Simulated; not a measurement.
## Run report: AlH2F2, molecular dynamics (part 1 of 5)

System: AlH2F2, multiplicity 2.
Method: UKS PBE/def2-SVP.

It belongs to a series of runs on one base structure; here: dynamics from the highest image of the converged band. Figures and captions count atoms from 1; the log counts them from 0 in places.

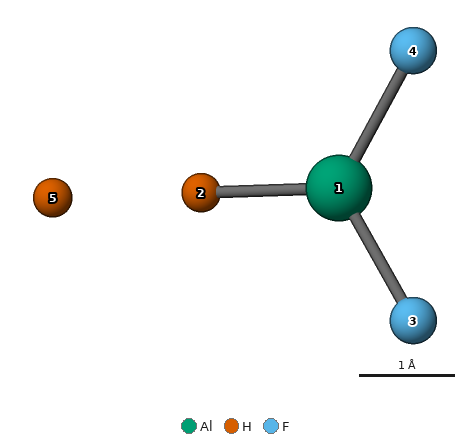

Fig. 1: The starting structure (ball-and-stick view, seen at a tilt; atoms are numbered from 1 in the order of the input). Sticks mark near contacts.

### Results in brief

```tsv
quantity	value
outcome	finished
mean temperature over the second half	834 K
trajectory	200 steps, 100 fs
ensemble	nve
temperature in the input	300.0 K
time step	0.5 fs
potential energy (last step)	−12049.4852 eV
mean-field energy (last step)	−12049.4852 eV
⟨S²⟩ (last step)	0.752
largest force (length of the vector) (last step)	1.175 eV/Å
hardware	1 thread of Arm Neoverse V2, 24 GiB of memory available, shared host
wall time	5.5 min
peak memory	0.1 GiB
```

So short a trajectory is not equilibrated.

### The input
```yaml
crystal:
  periodic: [false, false, false]
  atoms:
    - { symbol: Al, position_ang: [-6.0e-06, 0.001069, -0.061829] }
    - { symbol: H, position_ang: [-2.0e-05, 0.005295, 1.536073] }
    - { symbol: F, position_ang: [1.429836, -0.001476, -0.923938] }
    - { symbol: F, position_ang: [-1.42983, -0.001476, -0.923967] }
    - { symbol: H, position_ang: [2.0e-05, -0.003412, 3.263661] }
magnetization:
  spin_polarized: true
  initial_magnetization: 1
basis:
  gaussian: { orbitals: def2-SVP }
hamiltonian:
  xc: pbe
md:
  timestep: 0.5
  n_steps: 200
  ensemble: nve
  temperature: 300.0
  initial_velocities: maxwell_boltzmann
  seed: 3183
```

Command:
```bash
dft run input.yaml --threads 1 --pin off --max-ram 2048MiB --backend cpu --events-out ev --progress --plain --runs-dir out
```

### Output
```
Engine: dft, aarch64-unknown-linux-gnu
Functional definition: PBE
  parameter kappa = 0.804
  parameter beta = 0.06672455060314922
  exchange = pbe_x(kappa = kappa, mu = beta*pi^2/3)
  correlation = pbe_c(beta = beta)
605 factors; their error is unknown
mean field evaluation 1: about -12044.5000 eV, gradient 3.6e1 eV
mean field evaluation 2: about -12022.8440 eV, gradient 8.9e1 eV
mean field evaluation 4: about -12048.7320 eV, gradient 1.6e0 eV
mean field evaluation 8: about -12048.7185 eV, gradient 2.1e-2 eV
mean field -12048.71847430 eV, -442.7822370159 hartree, gradient 3.3e-5 eV, S^2 0.751584; 0 other end points of the search recorded, 0 dependent functions left out
the calculation of the forces begins
reference -12048.71851580 eV, -442.7822385410 hartree; 17, 16 occupied and 39, 40 virtual orbitals, 605 factors
md step     0: t =     0.00 fs  T =   300.0 K  F+E_penalty+E_count = -12048.71847430 eV  E_kin = 0.116334 eV  conserved = -12048.60214030 eV  (24 SCF iters)
these checks for a lower state are left out or cut short: starts, cluster_reference, orbital_swaps, neighbouring_geometries, increment
605 factors; their error is unknown
mean field evaluation 16: about -12048.7180 eV, gradient 2.0e-1 eV
mean field -12048.71818085 eV, -442.7822262319 hartree, gradient 1.6e-5 eV, S^2 0.751595; 0 other end points of the search recorded, 0 dependent functions left out
the calculation of the forces begins
reference -12048.71822236 eV, -442.7822277573 hartree; 17, 16 occupied and 39, 40 virtual orbitals, 605 factors
md step     1: t =     0.50 fs  T =   299.2 K  F+E_penalty+E_count = -12048.71818085 eV  E_kin = 0.116041 eV  conserved = -12048.60213945 eV  (23 SCF iters)
[... from here on the SCF iterations and repeated set-up lines of each step are left out, up to the last step ...]
md step     2: t =     1.00 fs  T =   297.0 K  F+E_penalty+E_count = -12048.71730256 eV  E_kin = 0.115165 eV  conserved = -12048.60213798 eV  (23 SCF iters)
md step     3: t =     1.50 fs  T =   293.3 K  F+E_penalty+E_count = -12048.71586138 eV  E_kin = 0.113725 eV  conserved = -12048.60213603 eV  (23 SCF iters)
md step     4: t =     2.00 fs  T =   288.2 K  F+E_penalty+E_count = -12048.71388753 eV  E_kin = 0.111754 eV  conserved = -12048.60213370 eV  (23 SCF iters)
md step     5: t =     2.50 fs  T =   281.8 K  F+E_penalty+E_count = -12048.71141777 eV  E_kin = 0.109287 eV  conserved = -12048.60213109 eV  (23 SCF iters)
md step     6: t =     3.00 fs  T =   274.3 K  F+E_penalty+E_count = -12048.70849406 eV  E_kin = 0.106366 eV  conserved = -12048.60212823 eV  (23 SCF iters)
md step     7: t =     3.50 fs  T =   265.7 K  F+E_penalty+E_count = -12048.70516278 eV  E_kin = 0.103038 eV  conserved = -12048.60212516 eV  (23 SCF iters)
md step     8: t =     4.00 fs  T =   256.2 K  F+E_penalty+E_count = -12048.70147437 eV  E_kin = 0.099353 eV  conserved = -12048.60212185 eV  (23 SCF iters)
md step     9: t =     4.50 fs  T =   245.9 K  F+E_penalty+E_count = -12048.69748334 eV  E_kin = 0.095365 eV  conserved = -12048.60211829 eV  (22 SCF iters)
md step    10: t =     5.00 fs  T =   235.0 K  F+E_penalty+E_count = -12048.69324849 eV  E_kin = 0.091134 eV  conserved = -12048.60211447 eV  (22 SCF iters)
md step    11: t =     5.50 fs  T =   223.6 K  F+E_penalty+E_count = -12048.68883298 eV  E_kin = 0.086723 eV  conserved = -12048.60211037 eV  (22 SCF iters)
md step    12: t =     6.00 fs  T =   212.0 K  F+E_penalty+E_count = -12048.68430423 eV  E_kin = 0.082198 eV  conserved = -12048.60210605 eV  (22 SCF iters)
md step    13: t =     6.50 fs  T =   200.2 K  F+E_penalty+E_count = -12048.67973323 eV  E_kin = 0.077632 eV  conserved = -12048.60210155 eV  (22 SCF iters)
md step    14: t =     7.00 fs  T =   188.5 K  F+E_penalty+E_count = -12048.67519345 eV  E_kin = 0.073096 eV  conserved = -12048.60209698 eV  (22 SCF iters)
md step    15: t =     7.50 fs  T =   177.1 K  F+E_penalty+E_count = -12048.67075906 eV  E_kin = 0.068667 eV  conserved = -12048.60209248 eV  (22 SCF iters)
md step    16: t =     8.00 fs  T =   166.1 K  F+E_penalty+E_count = -12048.66650266 eV  E_kin = 0.064414 eV  conserved = -12048.60208822 eV  (22 SCF iters)
md step    17: t =     8.50 fs  T =   155.8 K  F+E_penalty+E_count = -12048.66249261 eV  E_kin = 0.060408 eV  conserved = -12048.60208438 eV  (22 SCF iters)
md step    18: t =     9.00 fs  T =   146.2 K  F+E_penalty+E_count = -12048.65879023 eV  E_kin = 0.056709 eV  conserved = -12048.60208113 eV  (22 SCF iters)
md step    19: t =     9.50 fs  T =   137.6 K  F+E_penalty+E_count = -12048.65544695 eV  E_kin = 0.053368 eV  conserved = -12048.60207864 eV  (22 SCF iters)
md step    20: t =    10.00 fs  T =   130.0 K  F+E_penalty+E_count = -12048.65250182 eV  E_kin = 0.050425 eV  conserved = -12048.60207704 eV  (22 SCF iters)
md step    21: t =    10.50 fs  T =   123.5 K  F+E_penalty+E_count = -12048.64997946 eV  E_kin = 0.047903 eV  conserved = -12048.60207641 eV  (25 SCF iters)
md step    22: t =    11.00 fs  T =   118.1 K  F+E_penalty+E_count = -12048.64788880 eV  E_kin = 0.045812 eV  conserved = -12048.60207678 eV  (23 SCF iters)
md step    23: t =    11.50 fs  T =   113.8 K  F+E_penalty+E_count = -12048.64622263 eV  E_kin = 0.044145 eV  conserved = -12048.60207812 eV  (23 SCF iters)
md step    24: t =    12.00 fs  T =   110.6 K  F+E_penalty+E_count = -12048.64495822 eV  E_kin = 0.042878 eV  conserved = -12048.60208034 eV  (23 SCF iters)
md step    25: t =    12.50 fs  T =   108.2 K  F+E_penalty+E_count = -12048.64405891 eV  E_kin = 0.041976 eV  conserved = -12048.60208327 eV  (23 SCF iters)
md step    26: t =    13.00 fs  T =   106.7 K  F+E_penalty+E_count = -12048.64347677 eV  E_kin = 0.041390 eV  conserved = -12048.60208669 eV  (23 SCF iters)
md step    27: t =    13.50 fs  T =   105.9 K  F+E_penalty+E_count = -12048.64315604 eV  E_kin = 0.041066 eV  conserved = -12048.60209036 eV  (23 SCF iters)
md step    28: t =    14.00 fs  T =   105.6 K  F+E_penalty+E_count = -12048.64303735 eV  E_kin = 0.040943 eV  conserved = -12048.60209398 eV  (23 SCF iters)
md step    29: t =    14.50 fs  T =   105.6 K  F+E_penalty+E_count = -12048.64306220 eV  E_kin = 0.040965 eV  conserved = -12048.60209726 eV  (23 SCF iters)
md step    30: t =    15.00 fs  T =   105.9 K  F+E_penalty+E_count = -12048.64317748 eV  E_kin = 0.041078 eV  conserved = -12048.60209997 eV  (23 SCF iters)
md step    31: t =    15.50 fs  T =   106.3 K  F+E_penalty+E_count = -12048.64333950 eV  E_kin = 0.041238 eV  conserved = -12048.60210188 eV  (23 SCF iters)
md step    32: t =    16.00 fs  T =   106.8 K  F+E_penalty+E_count = -12048.64351722 eV  E_kin = 0.041414 eV  conserved = -12048.60210289 eV  (23 SCF iters)
md step    33: t =    16.50 fs  T =   107.3 K  F+E_penalty+E_count = -12048.64369411 eV  E_kin = 0.041591 eV  conserved = -12048.60210295 eV  (23 SCF iters)
md step    34: t =    17.00 fs  T =   107.7 K  F+E_penalty+E_count = -12048.64386859 eV  E_kin = 0.041766 eV  conserved = -12048.60210215 eV  (23 SCF iters)
md step    35: t =    17.50 fs  T =   108.2 K  F+E_penalty+E_count = -12048.64405272 eV  E_kin = 0.041952 eV  conserved = -12048.60210066 eV  (22 SCF iters)
md step    36: t =    18.00 fs  T =   108.7 K  F+E_penalty+E_count = -12048.64426943 eV  E_kin = 0.042171 eV  conserved = -12048.60209874 eV  (23 SCF iters)
md step    37: t =    18.50 fs  T =   109.5 K  F+E_penalty+E_count = -12048.64454841 eV  E_kin = 0.042452 eV  conserved = -12048.60209669 eV  (22 SCF iters)
md step    38: t =    19.00 fs  T =   110.4 K  F+E_penalty+E_count = -12048.64492143 eV  E_kin = 0.042827 eV  conserved = -12048.60209481 eV  (23 SCF iters)
md step    39: t =    19.50 fs  T =   111.7 K  F+E_penalty+E_count = -12048.64541746 eV  E_kin = 0.043324 eV  conserved = -12048.60209338 eV  (22 SCF iters)
md step    40: t =    20.00 fs  T =   113.4 K  F+E_penalty+E_count = -12048.64605852 eV  E_kin = 0.043966 eV  conserved = -12048.60209259 eV  (22 SCF iters)
md step    41: t =    20.50 fs  T =   115.4 K  F+E_penalty+E_count = -12048.64685666 eV  E_kin = 0.044764 eV  conserved = -12048.60209251 eV  (22 SCF iters)
md step    42: t =    21.00 fs  T =   117.9 K  F+E_penalty+E_count = -12048.64781264 eV  E_kin = 0.045719 eV  conserved = -12048.60209314 eV  (22 SCF iters)
md step    43: t =    21.50 fs  T =   120.7 K  F+E_penalty+E_count = -12048.64891629 eV  E_kin = 0.046822 eV  conserved = -12048.60209433 eV  (22 SCF iters)
md step    44: t =    22.00 fs  T =   123.9 K  F+E_penalty+E_count = -12048.65014853 eV  E_kin = 0.048053 eV  conserved = -12048.60209590 eV  (26 SCF iters)
md step    45: t =    22.50 fs  T =   127.4 K  F+E_penalty+E_count = -12048.65148455 eV  E_kin = 0.049387 eV  conserved = -12048.60209761 eV  (22 SCF iters)
md step    46: t =    23.00 fs  T =   131.0 K  F+E_penalty+E_count = -12048.65289754 eV  E_kin = 0.050798 eV  conserved = -12048.60209919 eV  (22 SCF iters)
md step    47: t =    23.50 fs  T =   134.8 K  F+E_penalty+E_count = -12048.65436260 eV  E_kin = 0.052262 eV  conserved = -12048.60210046 eV  (22 SCF iters)
md step    48: t =    24.00 fs  T =   138.6 K  F+E_penalty+E_count = -12048.65585982 eV  E_kin = 0.053759 eV  conserved = -12048.60210128 eV  (23 SCF iters)
md step    49: t =    24.50 fs  T =   142.5 K  F+E_penalty+E_count = -12048.65737653 eV  E_kin = 0.055275 eV  conserved = -12048.60210160 eV  (23 SCF iters)
md step    50: t =    25.00 fs  T =   146.5 K  F+E_penalty+E_count = -12048.65890811 eV  E_kin = 0.056807 eV  conserved = -12048.60210143 eV  (23 SCF iters)
md step    51: t =    25.50 fs  T =   150.5 K  F+E_penalty+E_count = -12048.66045768 eV  E_kin = 0.058357 eV  conserved = -12048.60210088 eV  (23 SCF iters)
md step    52: t =    26.00 fs  T =   154.6 K  F+E_penalty+E_count = -12048.66203457 eV  E_kin = 0.059934 eV  conserved = -12048.60210010 eV  (23 SCF iters)
md step    53: t =    26.50 fs  T =   158.7 K  F+E_penalty+E_count = -12048.66365190 eV  E_kin = 0.061553 eV  conserved = -12048.60209928 eV  (23 SCF iters)
md step    54: t =    27.00 fs  T =   163.0 K  F+E_penalty+E_count = -12048.66532374 eV  E_kin = 0.063225 eV  conserved = -12048.60209860 eV  (23 SCF iters)
md step    55: t =    27.50 fs  T =   167.5 K  F+E_penalty+E_count = -12048.66706217 eV  E_kin = 0.064964 eV  conserved = -12048.60209821 eV  (23 SCF iters)
md step    56: t =    28.00 fs  T =   172.2 K  F+E_penalty+E_count = -12048.66887445 eV  E_kin = 0.066776 eV  conserved = -12048.60209827 eV  (23 SCF iters)
md step    57: t =    28.50 fs  T =   177.1 K  F+E_penalty+E_count = -12048.67076079 eV  E_kin = 0.068662 eV  conserved = -12048.60209887 eV  (23 SCF iters)
md step    58: t =    29.00 fs  T =   182.1 K  F+E_penalty+E_count = -12048.67271275 eV  E_kin = 0.070613 eV  conserved = -12048.60210005 eV  (23 SCF iters)
md step    59: t =    29.50 fs  T =   187.2 K  F+E_penalty+E_count = -12048.67471242 eV  E_kin = 0.072611 eV  conserved = -12048.60210182 eV  (22 SCF iters)
md step    60: t =    30.00 fs  T =   192.5 K  F+E_penalty+E_count = -12048.67673244 eV  E_kin = 0.074628 eV  conserved = -12048.60210411 eV  (22 SCF iters)
md step    61: t =    30.50 fs  T =   197.6 K  F+E_penalty+E_count = -12048.67873673 eV  E_kin = 0.076630 eV  conserved = -12048.60210684 eV  (22 SCF iters)
md step    62: t =    31.00 fs  T =   202.6 K  F+E_penalty+E_count = -12048.68068203 eV  E_kin = 0.078572 eV  conserved = -12048.60210988 eV  (22 SCF iters)
md step    63: t =    31.50 fs  T =   207.4 K  F+E_penalty+E_count = -12048.68251984 eV  E_kin = 0.080407 eV  conserved = -12048.60211307 eV  (22 SCF iters)
md step    64: t =    32.00 fs  T =   211.7 K  F+E_penalty+E_count = -12048.68419881 eV  E_kin = 0.082083 eV  conserved = -12048.60211624 eV  (22 SCF iters)
md step    65: t =    32.50 fs  T =   215.5 K  F+E_penalty+E_count = -12048.68566737 eV  E_kin = 0.083548 eV  conserved = -12048.60211925 eV  (22 SCF iters)
md step    66: t =    33.00 fs  T =   218.6 K  F+E_penalty+E_count = -12048.68687637 eV  E_kin = 0.084754 eV  conserved = -12048.60212193 eV  (22 SCF iters)
md step    67: t =    33.50 fs  T =   220.9 K  F+E_penalty+E_count = -12048.68778149 eV  E_kin = 0.085657 eV  conserved = -12048.60212416 eV  (22 SCF iters)
md step    68: t =    34.00 fs  T =   222.3 K  F+E_penalty+E_count = -12048.68834549 eV  E_kin = 0.086220 eV  conserved = -12048.60212582 eV  (26 SCF iters)
md step    69: t =    34.50 fs  T =   222.8 K  F+E_penalty+E_count = -12048.68853988 eV  E_kin = 0.086413 eV  conserved = -12048.60212686 eV  (22 SCF iters)
md step    70: t =    35.00 fs  T =   222.3 K  F+E_penalty+E_count = -12048.68834606 eV  E_kin = 0.086219 eV  conserved = -12048.60212724 eV  (22 SCF iters)
md step    71: t =    35.50 fs  T =   220.8 K  F+E_penalty+E_count = -12048.68775591 eV  E_kin = 0.085629 eV  conserved = -12048.60212695 eV  (22 SCF iters)
md step    72: t =    36.00 fs  T =   218.3 K  F+E_penalty+E_count = -12048.68677175 eV  E_kin = 0.084646 eV  conserved = -12048.60212610 eV  (22 SCF iters)
md step    73: t =    36.50 fs  T =   214.8 K  F+E_penalty+E_count = -12048.68540550 eV  E_kin = 0.083281 eV  conserved = -12048.60212471 eV  (22 SCF iters)
md step    74: t =    37.00 fs  T =   210.3 K  F+E_penalty+E_count = -12048.68367775 eV  E_kin = 0.081555 eV  conserved = -12048.60212290 eV  (23 SCF iters)
md step    75: t =    37.50 fs  T =   205.0 K  F+E_penalty+E_count = -12048.68161617 eV  E_kin = 0.079495 eV  conserved = -12048.60212077 eV  (23 SCF iters)
md step    76: t =    38.00 fs  T =   198.9 K  F+E_penalty+E_count = -12048.67925386 eV  E_kin = 0.077135 eV  conserved = -12048.60211843 eV  (22 SCF iters)
md step    77: t =    38.50 fs  T =   192.1 K  F+E_penalty+E_count = -12048.67662774 eV  E_kin = 0.074512 eV  conserved = -12048.60211596 eV  (22 SCF iters)
md step    78: t =    39.00 fs  T =   184.8 K  F+E_penalty+E_count = -12048.67377702 eV  E_kin = 0.071664 eV  conserved = -12048.60211346 eV  (22 SCF iters)
md step    79: t =    39.50 fs  T =   177.0 K  F+E_penalty+E_count = -12048.67074199 eV  E_kin = 0.068631 eV  conserved = -12048.60211094 eV  (22 SCF iters)
md step    80: t =    40.00 fs  T =   168.8 K  F+E_penalty+E_count = -12048.66756325 eV  E_kin = 0.065455 eV  conserved = -12048.60210848 eV  (22 SCF iters)
md step    81: t =    40.50 fs  T =   160.3 K  F+E_penalty+E_count = -12048.66428116 eV  E_kin = 0.062175 eV  conserved = -12048.60210604 eV  (22 SCF iters)
md step    82: t =    41.00 fs  T =   151.7 K  F+E_penalty+E_count = -12048.66093575 eV  E_kin = 0.058832 eV  conserved = -12048.60210363 eV  (22 SCF iters)
md step    83: t =    41.50 fs  T =   143.0 K  F+E_penalty+E_count = -12048.65756681 eV  E_kin = 0.055466 eV  conserved = -12048.60210121 eV  (23 SCF iters)
md step    84: t =    42.00 fs  T =   134.4 K  F+E_penalty+E_count = -12048.65421418 eV  E_kin = 0.052115 eV  conserved = -12048.60209878 eV  (23 SCF iters)
md step    85: t =    42.50 fs  T =   125.9 K  F+E_penalty+E_count = -12048.65091796 eV  E_kin = 0.048822 eV  conserved = -12048.60209630 eV  (23 SCF iters)
md step    86: t =    43.00 fs  T =   117.7 K  F+E_penalty+E_count = -12048.64771868 eV  E_kin = 0.045625 eV  conserved = -12048.60209378 eV  (23 SCF iters)
md step    87: t =    43.50 fs  T =   109.8 K  F+E_penalty+E_count = -12048.64465722 eV  E_kin = 0.042566 eV  conserved = -12048.60209125 eV  (23 SCF iters)
md step    88: t =    44.00 fs  T =   102.3 K  F+E_penalty+E_count = -12048.64177457 eV  E_kin = 0.039686 eV  conserved = -12048.60208874 eV  (22 SCF iters)
md step    89: t =    44.50 fs  T =    95.5 K  F+E_penalty+E_count = -12048.63911122 eV  E_kin = 0.037025 eV  conserved = -12048.60208629 eV  (24 SCF iters)
md step    90: t =    45.00 fs  T =    89.3 K  F+E_penalty+E_count = -12048.63670645 eV  E_kin = 0.034623 eV  conserved = -12048.60208394 eV  (23 SCF iters)
md step    91: t =    45.50 fs  T =    83.9 K  F+E_penalty+E_count = -12048.63459747 eV  E_kin = 0.032516 eV  conserved = -12048.60208179 eV  (24 SCF iters)
md step    92: t =    46.00 fs  T =    79.3 K  F+E_penalty+E_count = -12048.63281842 eV  E_kin = 0.030739 eV  conserved = -12048.60207988 eV  (26 SCF iters)
md step    93: t =    46.50 fs  T =    75.6 K  F+E_penalty+E_count = -12048.63139948 eV  E_kin = 0.029321 eV  conserved = -12048.60207826 eV  (23 SCF iters)
md step    94: t =    47.00 fs  T =    73.0 K  F+E_penalty+E_count = -12048.63036612 eV  E_kin = 0.028289 eV  conserved = -12048.60207694 eV  (23 SCF iters)
md step    95: t =    47.50 fs  T =    71.3 K  F+E_penalty+E_count = -12048.62973868 eV  E_kin = 0.027663 eV  conserved = -12048.60207599 eV  (23 SCF iters)
md step    96: t =    48.00 fs  T =    70.8 K  F+E_penalty+E_count = -12048.62953191 eV  E_kin = 0.027457 eV  conserved = -12048.60207533 eV  (23 SCF iters)
md step    97: t =    48.50 fs  T =    71.4 K  F+E_penalty+E_count = -12048.62975546 eV  E_kin = 0.027680 eV  conserved = -12048.60207500 eV  (24 SCF iters)
md step    98: t =    49.00 fs  T =    73.1 K  F+E_penalty+E_count = -12048.63041408 eV  E_kin = 0.028339 eV  conserved = -12048.60207492 eV  (24 SCF iters)
md step    99: t =    49.50 fs  T =    75.9 K  F+E_penalty+E_count = -12048.63150876 eV  E_kin = 0.029434 eV  conserved = -12048.60207500 eV  (23 SCF iters)
md step   100: t =    50.00 fs  T =    79.8 K  F+E_penalty+E_count = -12048.63303801 eV  E_kin = 0.030963 eV  conserved = -12048.60207512 eV  (23 SCF iters)
md step   101: t =    50.50 fs  T =    84.9 K  F+E_penalty+E_count = -12048.63499950 eV  E_kin = 0.032924 eV  conserved = -12048.60207511 eV  (23 SCF iters)
md step   102: t =    51.00 fs  T =    91.1 K  F+E_penalty+E_count = -12048.63739238 eV  E_kin = 0.035317 eV  conserved = -12048.60207491 eV  (23 SCF iters)
md step   103: t =    51.50 fs  T =    98.4 K  F+E_penalty+E_count = -12048.64021938 eV  E_kin = 0.038145 eV  conserved = -12048.60207431 eV  (23 SCF iters)
md step   104: t =    52.00 fs  T =   106.8 K  F+E_penalty+E_count = -12048.64348977 eV  E_kin = 0.041417 eV  conserved = -12048.60207317 eV  (23 SCF iters)
md step   105: t =    52.50 fs  T =   116.4 K  F+E_penalty+E_count = -12048.64722224 eV  E_kin = 0.045151 eV  conserved = -12048.60207113 eV  (24 SCF iters)
md step   106: t =    53.00 fs  T =   127.3 K  F+E_penalty+E_count = -12048.65144893 eV  E_kin = 0.049381 eV  conserved = -12048.60206812 eV  (24 SCF iters)
md step   107: t =    53.50 fs  T =   139.7 K  F+E_penalty+E_count = -12048.65621884 eV  E_kin = 0.054155 eV  conserved = -12048.60206357 eV  (24 SCF iters)
md step   108: t =    54.00 fs  T =   153.6 K  F+E_penalty+E_count = -12048.66160364 eV  E_kin = 0.059546 eV  conserved = -12048.60205722 eV  (24 SCF iters)
md step   109: t =    54.50 fs  T =   169.3 K  F+E_penalty+E_count = -12048.66770343 eV  E_kin = 0.065655 eV  conserved = -12048.60204853 eV  (24 SCF iters)
md step   110: t =    55.00 fs  T =   187.3 K  F+E_penalty+E_count = -12048.67465514 eV  E_kin = 0.072618 eV  conserved = -12048.60203680 eV  (24 SCF iters)
md step   111: t =    55.50 fs  T =   207.9 K  F+E_penalty+E_count = -12048.68264352 eV  E_kin = 0.080622 eV  conserved = -12048.60202107 eV  (24 SCF iters)
```
